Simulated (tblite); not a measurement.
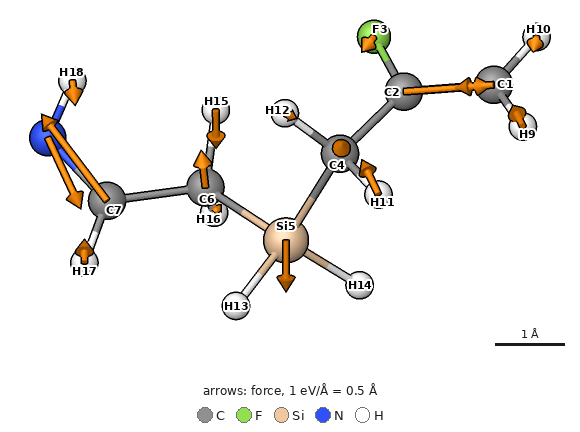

Starting geometry of C5H10FNSi with the computed forces as orange arrows. The picture is a ball-and-stick view, seen at a tilt.

The calculation used tblite 0.8.0, GFN2-xTB geometry optimisation, gas phase. 

Question: Is this structure relaxed? If not, where do the atoms go?

Answer: It isn't relaxed: the largest force vector, on a C atom, is 3.36 eV/Å. The final displacements have little in common with the starting forces (cosine between the two patterns 0.14). After 145 geometry steps the energy has fallen by 0.720 eV. The atom that moves furthest after the best rigid fit is an H atom (1.63 Å). Largest moves by element: H 1.63 Å, N 1.26 Å, F 0.62 Å, C 0.45 Å, Si 0.28 Å. Near-neighbour distances that change, for instance: C–Si 1.854 → 1.920 Å, C–N 1.303 → 1.254 Å, C–H 1.138 → 1.091 Å, C–Si 1.868 → 1.913 Å. Bond angles that change, for instance: C–C–N 119.0° → 128.2°, F–C–C 121.1° → 112.7°, C–C–C 122.3° → 128.8°. Among other motions, groups turn about C–C by about 55°, C–Si by about 45°.

Run time: the GFN2-xTB geometry optimisation behind this (18 atoms in its input) took 1.1 s on one thread of Arm Neoverse V1, with a peak memory of 0.18 GiB. The host was shared with other jobs, which can slow a run.
